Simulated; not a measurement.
## ZnSnP$_{2}$: single-point calculation

ZnSnP$_{2}$ (P3m1, 4 atoms in the cell), set up with DFT, r2SCAN, dispersion d2, plane waves, PAW.

The structure was built on a prototype by a generator; it need not be a known phase. The geometry comes from this level: r2SCAN.

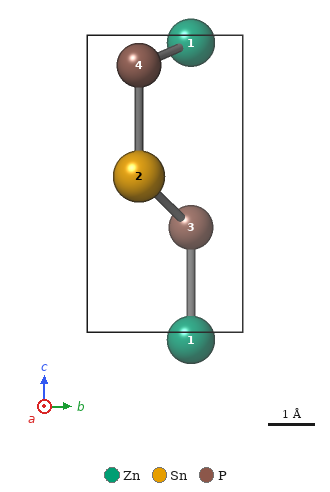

**Figure 1.** The structure as given in the input (ball-and-stick view of the cell of the calculation, along the a axis; atoms are numbered from 1 in the order of the input). Near neighbours in the crystal (not all of them lie inside the picture): Zn has 4 P at 2.36 to 2.49 Å; Sn has 4 P at 2.46 to 2.57 Å; P has 3 Sn at 2.57 Å and 1 Zn at 2.49 Å; P has 1 Sn at 2.46 Å and 3 Zn at 2.36 Å.

## Input file
```yaml
crystal:
  lattice:
    - [3.9887563959, 0.0, 0.0]
    - [-1.994378198, 3.4543643683, 0.0]
    - [0.0, 0.0, 6.5860305562]
  atoms:
    - { symbol: Zn, position: [0.3333333333, 0.6666666667, -0.0255675245] }
    - { symbol: Sn, position: [0.6666666667, 0.3333333333, 0.5243060152] }
    - { symbol: P, position: [0.3333333333, 0.6666666667, 0.3527932529] }
    - { symbol: P, position: [0.6666666667, 0.3333333333, 0.8984682564] }
kpoints:
  mp_grid: { grid: [6, 6, 4] }
hamiltonian:
  xc: r2scan
  dispersion: d2
scf:
  occupations: { method: fermi_dirac, width: 0.02 }
  n_extra_bands: 5
output:
  forces: true
  stress: true
  eigenvalues: true
```

Command:
```bash
dft run input.yaml --threads 4 --pin off --max-ram 3686MiB --backend cpu --events-out ev --progress --plain --runs-dir out
```

## Log
```
Error: YAML parse error: error: line 15 column 15: hamiltonian.dispersion: `d2` is not `none`, `rvv10`, `d3bj`, `d3bjatm`, `d4` or a map `{method: …, s8: …, a1: …, a2_bohr: …}` (numbers without units, a2 in bohr) or `{method: …, functional: …}`
  --> <input>:15:15
   |
13 | hamiltonian:
14 |   xc: r2scan
15 |   dispersion: d2
   |               ^ hamiltonian.dispersion: `d2` is not `none`, `rvv10`, `d3bj`, `d3bjatm`, `d4` or a map `{method: …, s8: …, a1: …, a2_bohr: …}` (numbers without units, a2 in bohr) or `{method: …, functional: …}`
16 | scf:
17 |   occupations: { method: fermi_dirac, width: 0.02 }
   |
```

## Outcome

```tsv
quantity	value
outcome	refused by the program
space group (tolerance 0.01 Å)	P3m1 (156)
hardware	4 CPU threads, shared host
```

## What went wrong

Some settings of this run were drawn to be unusual or wrong. The program refused the input: “YAML parse error: error: line 15 column 15: hamiltonian.dispersion: `d2` is not `none`, `rvv10`, `d3bj`, `d3bjatm`, `d4` or a map `{method: …, s8: …, a1: …, a2_bohr: …}` (numbers without units, a2 in bohr) or `{method: …, functional: …}` --> <input>:15:15 | 13 | hamiltonian: 14 | xc: r2scan 15 | dispersion: d2 | ^ …”

Timing: the run behind this (4 atoms in its input) lasted 0.03 s of wall time on 4 threads (processor not recorded). The program was a development build.
